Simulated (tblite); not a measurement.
## C$_{3}$H$_{11}$NO$_{2}$Si$_{3}$: geometry relaxation (part 1 of 2)

- system: C$_{3}$H$_{11}$NO$_{2}$Si$_{3}$
- method: GFN2-xTB geometry optimisation, gas phase (tblite 0.8.0)

It belongs to a series of runs on one base structure; here: ring closed by a new Si-C bond.

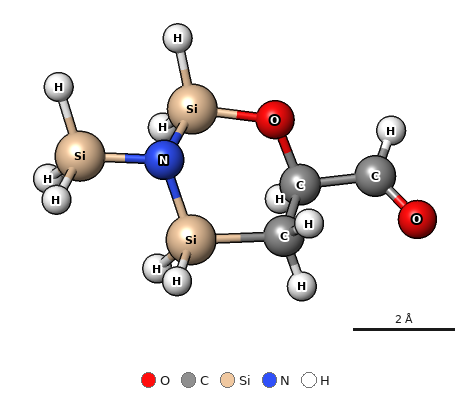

Fig. 1: The starting structure (ball-and-stick view, seen at a tilt).

## Key numbers

```csv
quantity,value
outcome,converged
total energy,−772.4176 eV
hardware,"1 CPU thread, shared host"
wall time,1.9 s
peak memory,0.18 GiB
```

## Input
```
{"job": {"kind": "relax", "xc": "GFN2-xTB", "basis": "xTB"}, "charge": 0, "multiplicity": 1}
O      4.000900     0.629400     0.096600
C      3.103400     0.526600    -0.758100
C      1.727100    -0.033800    -0.471300
C      1.364600     0.093300     1.003800
Si    -0.406100    -0.439700     1.315700
N     -1.391400     0.394400     0.211400
Si    -2.976800    -0.151100     0.269800
Si    -0.769900     0.256800    -1.342800
O      0.821800     0.734100    -1.275800
H      3.316000     0.753000    -1.802200
H      1.727900    -1.076100    -0.821400
H      2.044000    -0.524300     1.619300
H      1.472200     1.127200     1.353600
H     -0.808900    -0.117200     2.692000
H     -0.516200    -1.892500     1.089200
H     -3.817100     0.647300    -0.638200
H     -3.060500    -1.582000    -0.105400
H     -3.519300     0.019600     1.641100
H     -0.813600    -1.147500    -1.813900
H     -1.503400     1.142300    -2.266600
```

The first line tells a small driver script what to run in tblite; the rest is the geometry in Å.

Command:
```bash
OMP_NUM_THREADS=1 python <driver script> task.json out
```

## Log
```
step      E/eV     max force
  0    -771.58430    3.523
  1    -771.80799    4.680
  2    -771.93825    0.909
  3    -771.96551    0.626
  4    -772.02013    0.796
  5    -772.05079    0.814
  6    -772.08174    0.435
  7    -772.10151    0.390
  8    -772.12703    0.565
  9    -772.15262    0.704
 10    -772.18215    0.525
 11    -772.21189    0.500
 12    -772.24024    0.570
 13    -772.26428    0.503
 14    -772.28143    0.324
 15    -772.29346    0.326
 16    -772.30379    0.411
 17    -772.31245    0.341
 18    -772.31984    0.196
 19    -772.32675    0.243
 20    -772.33384    0.355
 21    -772.34093    0.317
 22    -772.34699    0.215
 23    -772.35140    0.123
 24    -772.35463    0.194
 25    -772.35742    0.237
 26    -772.36034    0.213
 27    -772.36356    0.132
 28    -772.36669    0.173
 29    -772.36906    0.177
 30    -772.37067    0.122
 31    -772.37202    0.083
 32    -772.37333    0.119
 33    -772.37451    0.140
 34    -772.37550    0.109
 35    -772.37635    0.065
 36    -772.37711    0.076
 37    -772.37779    0.081
 38    -772.37846    0.078
 39    -772.37926    0.062
 40    -772.38029    0.097
 41    -772.38159    0.119
 42    -772.38295    0.120
 43    -772.38426    0.096
 44    -772.38553    0.083
 45    -772.38689    0.120
 46    -772.38800    0.095
 47    -772.38917    0.083
 48    -772.39036    0.103
 49    -772.39186    0.166
 50    -772.39328    0.243
 51    -772.39466    0.125
 52    -772.39568    0.083
 53    -772.39679    0.074
 54    -772.39769    0.088
 55    -772.39880    0.105
 56    -772.39969    0.089
 57    -772.40059    0.081
 58    -772.40122    0.241
 59    -772.40224    0.129
 60    -772.40340    0.078
 61    -772.40408    0.063
 62    -772.40473    0.061
 63    -772.40540    0.066
 64    -772.40638    0.097
 65    -772.40723    0.094
 66    -772.40753    0.136
 67    -772.40782    0.104
 68    -772.40804    0.033
 69    -772.40825    0.055
 70    -772.40857    0.100
 71    -772.40883    0.090
 72    -772.40906    0.067
 73    -772.40926    0.037
 74    -772.40947    0.033
 75    -772.40970    0.048
 76    -772.40996    0.062
 77    -772.41024    0.062
 78    -772.41059    0.051
 79    -772.41093    0.039
 80    -772.41119    0.026
 81    -772.41136    0.092
 82    -772.41153    0.056
 83    -772.41181    0.032
 84    -772.41224    0.051
 85    -772.41286    0.063
 86    -772.41341    0.063
 87    -772.41384    0.043
 88    -772.41423    0.142
 89    -772.41462    0.048
 90    -772.41501    0.043
 91    -772.41539    0.032
 92    -772.41557    0.036
 93    -772.41595    0.037
 94    -772.41633    0.037
 95    -772.41671    0.030
 96    -772.41690    0.027
 97    -772.41699    0.021
 98    -772.41709    0.020
 99    -772.41721    0.020
100    -772.41735    0.024
101    -772.41744    0.021
102    -772.41749    0.040
103    -772.41752    0.019
104    -772.41756    0.012
105    -772.41758    0.012
106    -772.41760    0.015
107    -772.41762    0.015
108    -772.41763    0.010
```

## Trajectory as extended XYZ (Å, eV, eV/Å), 24 of the 109 frames kept, from step=0 to step=108
```
20
Properties=species:S:1:pos:R:3:forces:R:3 step=0 energy=-771.58430
O     4.0009    0.6294    0.0966   -2.3350  -0.1590  -2.1550
C     3.1034    0.5266   -0.7581    2.5060  -0.3440   2.4520
C     1.7271   -0.0338   -0.4713   -0.2110   1.3220  -0.1490
C     1.3646    0.0933    1.0038    0.3740  -0.3460   0.4410
Si   -0.4061   -0.4397    1.3157    0.7060  -0.7040   1.4900
N    -1.3914    0.3944    0.2114    0.1320   0.6210   0.7140
Si   -2.9768   -0.1511    0.2698   -3.0950  -0.4950   0.4490
Si   -0.7699    0.2568   -1.3428    1.5830   0.5830  -2.3720
O     0.8218    0.7341   -1.2758   -0.6210  -0.9270   0.0210
H     3.3160    0.7530   -1.8022   -0.1520   0.2230  -0.2570
H     1.7279   -1.0761   -0.8214   -0.0440   0.0080   0.1480
H     2.0440   -0.5243    1.6193   -0.1540   0.3330  -0.4180
H     1.4722    1.1272    1.3536    0.2040  -0.1810  -0.3430
H    -0.8089   -0.1172    2.6920   -0.0250   0.0370  -0.1800
H    -0.5162   -1.8925    1.0892    0.0680  -0.0690   0.0630
H    -3.8171    0.6473   -0.6382    0.2780  -0.1060   0.0450
H    -3.0605   -1.5820   -0.1054   -0.0510   0.2470   0.0620
H    -3.5193    0.0196    1.6411    0.3260  -0.0540  -0.3330
H    -0.8136   -1.1475   -1.8139    0.0560   0.1570  -0.0160
H    -1.5034    1.1423   -2.2666    0.4540  -0.1470   0.3380
20
Properties=species:S:1:pos:R:3:forces:R:3 step=5 energy=-772.05079
O     3.9803    0.6265    0.0801    0.6690   0.0180   0.4630
C     3.1334    0.5048   -0.7431   -0.6480   0.1020  -0.3960
C     1.7256    0.0068   -0.4639    0.0950   0.0970  -0.0980
C     1.3722    0.0919    1.0115    0.0020  -0.0540   0.1170
Si   -0.3978   -0.4646    1.3617   -0.0500  -0.0290   0.0390
N    -1.4280    0.3316    0.2029    0.1720  -0.2480   0.1950
Si   -3.0885   -0.1603    0.2865   -0.2350  -0.0210  -0.0450
Si   -0.7349    0.2705   -1.3857    0.1680  -0.0120  -0.1460
O     0.8360    0.6957   -1.3024   -0.3090   0.0910  -0.0570
H     3.2944    0.7662   -1.8068   -0.0270  -0.0030  -0.0060
H     1.7289   -1.0381   -0.7851    0.0420  -0.4010   0.0190
H     2.0751   -0.5128    1.5888    0.0120   0.1030  -0.1630
H     1.5001    1.1216    1.3263    0.0670   0.1870   0.0690
H    -0.8208   -0.1054    2.7158    0.0000   0.0140  -0.0870
H    -0.5002   -1.9162    1.1072    0.1110  -0.0100   0.1750
H    -3.8212    0.6616   -0.6649   -0.0390   0.0270  -0.0270
H    -3.0879   -1.5737   -0.1007   -0.2960  -0.0470   0.0230
H    -3.5136    0.0190    1.6652   -0.0330   0.0200   0.0700
H    -0.8029   -1.1314   -1.8313    0.0460   0.0060  -0.1630
H    -1.4555    1.1659   -2.2651    0.2550   0.1590   0.0180
20
Properties=species:S:1:pos:R:3:forces:R:3 step=9 energy=-772.15262
O     4.0106    0.6111    0.0710   -0.5380  -0.0290  -0.4530
C     3.1223    0.5293   -0.7390    0.4550  -0.1610   0.2430
C     1.7228    0.0168   -0.4701   -0.0550  -0.1100   0.1220
C     1.3718    0.1126    1.0155    0.0270   0.1210  -0.1380
Si   -0.3962   -0.4876    1.3881    0.2180   0.0120  -0.0710
N    -1.4503    0.2030    0.1937   -0.0540   0.1300  -0.1580
Si   -3.1595   -0.1627    0.2898    0.2980  -0.0610   0.0170
Si   -0.7302    0.2584   -1.3953   -0.1740  -0.1020   0.0290
O     0.8296    0.6912   -1.3224    0.1330  -0.1250   0.2780
H     3.2708    0.7807   -1.8052    0.0200   0.1410   0.0270
H     1.7424   -1.0625   -0.7436    0.0090   0.2550  -0.0460
H     2.1158   -0.4885    1.5369   -0.0690   0.0250   0.1050
H     1.5329    1.1490    1.3232   -0.1400  -0.0800   0.0340
H    -0.8333   -0.0895    2.7248    0.0020   0.0230  -0.0540
H    -0.4540   -1.9451    1.1739    0.1300  -0.0560   0.1940
H    -3.8407    0.6843   -0.6948    0.0470  -0.0640   0.1750
H    -3.2009   -1.5818   -0.0906   -0.3630   0.0110   0.0360
H    -3.5245    0.0252    1.7011   -0.0340   0.0350  -0.2350
H    -0.7825   -1.1202   -1.8960   -0.0180  -0.0530  -0.1960
H    -1.3522    1.2359   -2.2639    0.1050   0.0890   0.0910
20
Properties=species:S:1:pos:R:3:forces:R:3 step=14 energy=-772.28143
O     4.0111    0.5871    0.0319    0.2540  -0.0700   0.1570
C     3.1199    0.5167   -0.7601   -0.1270   0.2120  -0.0980
C     1.7267    0.0121   -0.4568    0.0310   0.0570  -0.0620
C     1.3861    0.1440    1.0150    0.0100  -0.1650   0.1570
Si   -0.3566   -0.5086    1.3894   -0.1710  -0.0460   0.0170
N    -1.4513    0.0825    0.1617    0.0600  -0.1260  -0.0370
Si   -3.1681   -0.1968    0.2856   -0.0600  -0.0420  -0.0230
Si   -0.7386    0.2175   -1.4233    0.1520   0.0130  -0.0680
O     0.8136    0.6596   -1.2795    0.0160   0.1090  -0.2170
H     3.2459    0.8439   -1.8074   -0.0530   0.0000  -0.0810
H     1.7571   -1.0564   -0.7194   -0.0440  -0.1700  -0.0370
H     2.1381   -0.4467    1.5273    0.0470  -0.0200   0.3200
H     1.5201    1.1780    1.3312   -0.0740   0.0160  -0.0820
H    -0.8407   -0.0617    2.6973    0.0330   0.0560  -0.0710
H    -0.3447   -1.9869    1.3284    0.0810   0.0800   0.0280
H    -3.8414    0.6882   -0.6628    0.0790   0.0440   0.0110
H    -3.4706   -1.5887   -0.0650   -0.0300  -0.0310  -0.0020
H    -3.5497    0.0498    1.6705    0.0290   0.0540   0.0560
H    -0.7706   -1.1176   -2.0473   -0.1110   0.1040  -0.0570
H    -1.1914    1.3438   -2.2198   -0.1220  -0.0760   0.0920
20
Properties=species:S:1:pos:R:3:forces:R:3 step=19 energy=-772.32675
O     4.0351    0.5655    0.0124    0.0930   0.0570  -0.0010
C     3.1235    0.5400   -0.7615   -0.0280  -0.2300  -0.0730
C     1.7378    0.0064   -0.4538    0.0780  -0.0310   0.0650
C     1.3918    0.1277    1.0304   -0.0290   0.0370  -0.0710
Si   -0.3597   -0.5234    1.3886    0.0420   0.0120  -0.0250
N    -1.4474    0.0038    0.1297    0.0100  -0.1100   0.0220
Si   -3.1756   -0.2202    0.2821   -0.0100   0.0060  -0.0210
Si   -0.7168    0.2084   -1.4439   -0.0170   0.0320   0.0240
O     0.8321    0.6613   -1.2920   -0.0350  -0.1270   0.1480
H     3.2250    0.8751   -1.8145   -0.0290   0.0700   0.1240
H     1.7567   -1.0674   -0.7204    0.0770   0.0550  -0.0050
H     2.1428   -0.4265    1.6009   -0.1200   0.0910  -0.1080
H     1.4886    1.1761    1.3135   -0.0360   0.0040  -0.0040
H    -0.8408   -0.0295    2.6759   -0.0330   0.0700  -0.0040
H    -0.2845   -1.9919    1.3921   -0.0080  -0.0800  -0.0010
H    -3.8167    0.7043   -0.6497    0.0600   0.0320  -0.0370
H    -3.5742   -1.5963   -0.0547    0.0720   0.0480   0.0200
H    -3.5450    0.0726    1.6663    0.0820  -0.0020  -0.0010
H    -0.7984   -1.0917   -2.1243   -0.0190   0.0470  -0.0580
H    -1.1793    1.3655   -2.1801   -0.1480   0.0180   0.0070
20
Properties=species:S:1:pos:R:3:forces:R:3 step=23 energy=-772.35140
O     4.0691    0.5580   -0.0112   -0.0290  -0.0910   0.0510
C     3.1350    0.5232   -0.7586    0.0380   0.0890   0.0110
C     1.7548   -0.0129   -0.4425   -0.0540   0.0160  -0.0100
C     1.3839    0.1284    1.0262   -0.0280   0.0300   0.0840
Si   -0.3558   -0.5380    1.3887   -0.0730  -0.0770   0.0260
N    -1.4442   -0.0725    0.1117    0.0030   0.0410   0.0060
Si   -3.1786   -0.2271    0.2769    0.0520   0.0370  -0.0080
Si   -0.7124    0.2097   -1.4496   -0.0740  -0.0410   0.0010
O     0.8393    0.6430   -1.2727   -0.0600  -0.0390  -0.0690
H     3.2039    0.9072   -1.7925   -0.0270   0.0310  -0.0610
H     1.7774   -1.0796   -0.7223    0.0440  -0.0590   0.0710
H     2.1197   -0.3955    1.6300    0.0940  -0.0620  -0.0230
H     1.4574    1.1791    1.2995   -0.0210   0.1060  -0.0580
H    -0.8474    0.0090    2.6558    0.0020  -0.0010  -0.0580
H    -0.2520   -2.0078    1.4269   -0.0320  -0.0090   0.0230
H    -3.7833    0.7253   -0.6549    0.0460  -0.0200  -0.0030
H    -3.6105   -1.5938   -0.0454    0.0400   0.0280   0.0010
H    -3.5171    0.0864    1.6660    0.0550  -0.0110  -0.0280
H    -0.8242   -1.0588   -2.1852    0.0310   0.0520  -0.0420
H    -1.2203    1.3764   -2.1498   -0.0050  -0.0210   0.0850
20
Properties=species:S:1:pos:R:3:forces:R:3 step=28 energy=-772.36669
O     4.0766    0.5220   -0.0197    0.0000  -0.0070   0.0210
C     3.1322    0.5335   -0.7538   -0.1290  -0.0910  -0.0710
C     1.7528   -0.0200   -0.4354    0.0320   0.0260  -0.0160
C     1.3770    0.1382    1.0346    0.0180  -0.0360  -0.0670
Si   -0.3561   -0.5633    1.3925    0.0580   0.0690  -0.0140
N    -1.4386   -0.1175    0.1041    0.0600   0.0100   0.0300
Si   -3.1707   -0.2260    0.2715   -0.0070  -0.0050   0.0020
Si   -0.7252    0.1971   -1.4535    0.0750  -0.0160  -0.0240
O     0.8315    0.6097   -1.2781    0.0200  -0.0350  -0.0440
H     3.1842    0.9417   -1.7840    0.0030   0.0390   0.0910
H     1.8059   -1.0953   -0.6909   -0.0180   0.0530   0.0430
H     2.1289   -0.3787    1.6325   -0.0200   0.1150  -0.0220
H     1.4293    1.2026    1.2740   -0.0090  -0.0890   0.0300
H    -0.8574    0.0356    2.6292   -0.0220  -0.0330   0.0210
H    -0.2393   -2.0294    1.4662   -0.0360   0.0050   0.0060
H    -3.7476    0.7363   -0.6633    0.0020   0.0050  -0.0190
H    -3.6329   -1.5821   -0.0387    0.0170  -0.0230  -0.0240
H    -3.4814    0.0943    1.6606   -0.0020   0.0180   0.0490
H    -0.8317   -1.0272   -2.2524   -0.0260  -0.0410  -0.0280
H    -1.2424    1.3882   -2.0986   -0.0160   0.0350   0.0380
20
Properties=species:S:1:pos:R:3:forces:R:3 step=33 energy=-772.37451
O     4.0709    0.4958   -0.0210   -0.0320  -0.0320  -0.0430
C     3.1237    0.5258   -0.7541    0.0940   0.0540   0.0880
C     1.7511   -0.0239   -0.4396   -0.0120  -0.0560  -0.0020
C     1.3738    0.1398    1.0276    0.0010   0.0510   0.0030
Si   -0.3498   -0.5662    1.3947   -0.0090  -0.0060   0.0000
N    -1.4248   -0.1263    0.1023   -0.0360   0.0000  -0.0390
Si   -3.1593   -0.2232    0.2720    0.0100  -0.0180   0.0100
Si   -0.7239    0.1871   -1.4618   -0.0300   0.0080  -0.0090
O     0.8354    0.5871   -1.2993    0.0310  -0.0120  -0.0080
H     3.1735    0.9720   -1.7648    0.0070   0.0340  -0.0060
H     1.8139   -1.1012   -0.6681   -0.0440  -0.0560  -0.0430
H     2.1358   -0.3480    1.6319    0.0250  -0.0100  -0.0060
H     1.4101    1.2012    1.2681   -0.0180   0.0620  -0.0070
H    -0.8664    0.0371    2.6220    0.0000  -0.0180   0.0460
H    -0.2494   -2.0325    1.4807   -0.0050   0.0020   0.0050
H    -3.7262    0.7401   -0.6712    0.0030  -0.0200   0.0250
H    -3.6238   -1.5804   -0.0436    0.0220   0.0270   0.0010
H    -3.4606    0.1015    1.6662   -0.0030  -0.0010  -0.0330
H    -0.8445   -1.0210   -2.2860   -0.0300  -0.0120   0.0160
H    -1.2646    1.3948   -2.0591    0.0250   0.0060   0.0040
20
Properties=species:S:1:pos:R:3:forces:R:3 step=38 energy=-772.37846
O     4.0749    0.4734   -0.0220    0.0320  -0.0220   0.0220
C     3.1249    0.5261   -0.7479   -0.0220  -0.0380  -0.0330
C     1.7514   -0.0358   -0.4431   -0.0080   0.0240  -0.0060
C     1.3721    0.1506    1.0237   -0.0190  -0.0230   0.0000
Si   -0.3490   -0.5649    1.3963   -0.0050  -0.0090   0.0150
N    -1.4204   -0.1359    0.0953    0.0280   0.0010   0.0310
Si   -3.1527   -0.2259    0.2730    0.0120   0.0120  -0.0130
Si   -0.7240    0.1827   -1.4700   -0.0030   0.0040   0.0180
O     0.8411    0.5676   -1.3139   -0.0250   0.0060  -0.0070
H     3.1696    1.0024   -1.7467   -0.0030   0.0290   0.0370
H     1.8045   -1.1164   -0.6661    0.0220   0.0220   0.0280
H     2.1434   -0.3272    1.6262   -0.0250   0.0110   0.0150
H     1.3965    1.2158    1.2592    0.0090  -0.0130  -0.0760
H    -0.8698    0.0289    2.6305    0.0230  -0.0180  -0.0210
H    -0.2542   -2.0322    1.4929    0.0130   0.0250  -0.0080
H    -3.7171    0.7370   -0.6684   -0.0220   0.0160  -0.0090
H    -3.6189   -1.5768   -0.0466   -0.0060  -0.0430  -0.0010
H    -3.4533    0.1062    1.6630   -0.0080  -0.0020   0.0090
H    -0.8622   -1.0213   -2.2998   -0.0250   0.0250   0.0240
H    -1.2620    1.4055   -2.0387    0.0290  -0.0060  -0.0250
20
Properties=species:S:1:pos:R:3:forces:R:3 step=42 energy=-772.38295
O     4.0864    0.4245   -0.0291   -0.0990  -0.0600  -0.0300
C     3.1247    0.5186   -0.7386    0.1080   0.0200   0.0470
C     1.7518   -0.0489   -0.4467    0.0030  -0.0430  -0.0460
C     1.3646    0.1613    1.0143    0.0110   0.0270  -0.0360
Si   -0.3449   -0.5673    1.4024   -0.0010  -0.0230  -0.0140
N    -1.4097   -0.1580    0.0935   -0.0610   0.0640   0.0000
Si   -3.1437   -0.2301    0.2685   -0.0260  -0.0280   0.0090
Si   -0.7250    0.1799   -1.4726   -0.0430   0.0120   0.0090
O     0.8462    0.5362   -1.3332    0.0200   0.0670   0.0040
H     3.1625    1.0620   -1.7013   -0.0350   0.0150  -0.0100
H     1.8007   -1.1299   -0.6516    0.0710  -0.0600   0.0180
H     2.1414   -0.2917    1.6274   -0.0100   0.0330   0.0340
H     1.3756    1.2346    1.2069   -0.0030  -0.0010   0.0310
H    -0.8670    0.0162    2.6376    0.0070   0.0320   0.0130
H    -0.2499   -2.0304    1.5112    0.0400  -0.0320  -0.0140
H    -3.7092    0.7403   -0.6670    0.0000  -0.0140  -0.0020
H    -3.6157   -1.5835   -0.0482    0.0100   0.0260   0.0110
H    -3.4419    0.1124    1.6581   -0.0040  -0.0200  -0.0120
H    -0.9033   -1.0072   -2.3159   -0.0120   0.0040   0.0060
H    -1.2486    1.4207   -2.0188    0.0240  -0.0170  -0.0190
20
Properties=species:S:1:pos:R:3:forces:R:3 step=47 energy=-772.38917
O     4.0872    0.3576   -0.0318    0.0490  -0.0190  -0.0330
C     3.1266    0.5108   -0.7303   -0.0170  -0.0160  -0.0080
C     1.7552   -0.0679   -0.4600   -0.0260   0.0130   0.0460
C     1.3593    0.1746    0.9952   -0.0310  -0.0110   0.0600
Si   -0.3414   -0.5677    1.4022   -0.0260  -0.0050  -0.0020
N    -1.4117   -0.1420    0.1011    0.0240   0.0190   0.0000
Si   -3.1443   -0.2366    0.2664    0.0160   0.0370   0.0170
Si   -0.7279    0.1839   -1.4689   -0.0010   0.0070  -0.0080
O     0.8513    0.5188   -1.3474   -0.0050  -0.0800  -0.0200
H     3.1542    1.1235   -1.6521    0.0150   0.0060   0.0330
H     1.8130   -1.1544   -0.6399    0.0000   0.0300  -0.0280
H     2.1317   -0.2492    1.6337    0.0330   0.0050  -0.0030
H     1.3577    1.2528    1.1595   -0.0250  -0.0010   0.0190
H    -0.8556    0.0047    2.6502    0.0260   0.0120  -0.0500
H    -0.2354   -2.0342    1.5121    0.0300   0.0430  -0.0370
H    -3.7115    0.7344   -0.6644   -0.0210  -0.0020  -0.0350
H    -3.6000   -1.5911   -0.0489   -0.0210  -0.0400  -0.0090
H    -3.4408    0.1080    1.6519   -0.0320  -0.0160   0.0610
H    -0.9489   -0.9979   -2.3101    0.0190   0.0040   0.0110
H    -1.2236    1.4318   -2.0214   -0.0090   0.0140  -0.0130
20
Properties=species:S:1:pos:R:3:forces:R:3 step=52 energy=-772.39568
O     4.1002    0.2691   -0.0554   -0.0170   0.0030  -0.0800
C     3.1262    0.4980   -0.7160    0.0610   0.0090   0.0440
C     1.7555   -0.0884   -0.4603    0.0370   0.0100  -0.0310
C     1.3486    0.1895    0.9882    0.0510   0.0080  -0.0440
Si   -0.3418   -0.5678    1.3980    0.0300   0.0330  -0.0240
N    -1.4122   -0.1152    0.1077   -0.0230  -0.0140  -0.0060
Si   -3.1450   -0.2351    0.2717   -0.0140  -0.0230  -0.0030
Si   -0.7332    0.1914   -1.4699   -0.0180  -0.0090  -0.0100
O     0.8578    0.4661   -1.3724   -0.0070   0.0250   0.0060
H     3.1473    1.1960   -1.5763   -0.0160  -0.0250   0.0490
H     1.8290   -1.1748   -0.6302   -0.0270   0.0010   0.0790
H     2.1324   -0.1943    1.6387   -0.0100  -0.0130   0.0010
H     1.3220    1.2732    1.1159   -0.0150  -0.0220   0.0140
H    -0.8372    0.0018    2.6503   -0.0250   0.0180   0.0110
H    -0.2092   -2.0300    1.4962   -0.0030   0.0010  -0.0370
H    -3.7168    0.7237   -0.6746   -0.0040  -0.0360   0.0380
H    -3.5801   -1.6024   -0.0509    0.0050   0.0720   0.0270
H    -3.4473    0.0946    1.6646   -0.0150  -0.0210  -0.0420
H    -0.9953   -0.9855   -2.3040    0.0080  -0.0080  -0.0100
H    -1.2062    1.4498   -2.0242    0.0040  -0.0110   0.0170
```

Hardware: one thread of Arm Neoverse N1. The machine was shared with other jobs.
